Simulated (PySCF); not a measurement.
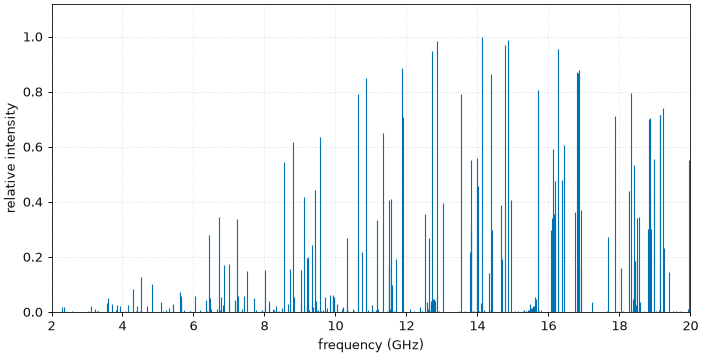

C₅H₄F₄, SMILES FC1=C(C(F)(F)F)CC1. Simulated rotational absorption lines between 2 and 20 GHz at 1.5 K: rigid rotor with the equilibrium constants and dipole of one optimised conformer (PBE0-D3(BJ)/def2-SVP, PySCF), commonest isotopes; no centrifugal distortion, hyperfine structure, internal rotation or nuclear-spin weights; lines within 1 MHz of each other are summed.

**What are the rotational constants, and what kind of rotor is it?**

Rotational constants A, B, C = 2.572, 1.272, 1.012 GHz; Ray's κ = −0.67, an asymmetric top on the prolate side.

**Which dipole components drive the lines?**

|μa|, |μb|, |μc| = 2.46, 1.72, 0.00 D; a-type lines carry 69 % of the intensity in this range.

Caveats: coarse grid, loose stop and no frequency check, small forces are noise and the end may be a saddle.

Timing: the PBE0-D3(BJ)/def2-SVP geometry optimisation behind this (13 atoms in its input) took 7.6 min of wall time on one thread (processor not recorded).
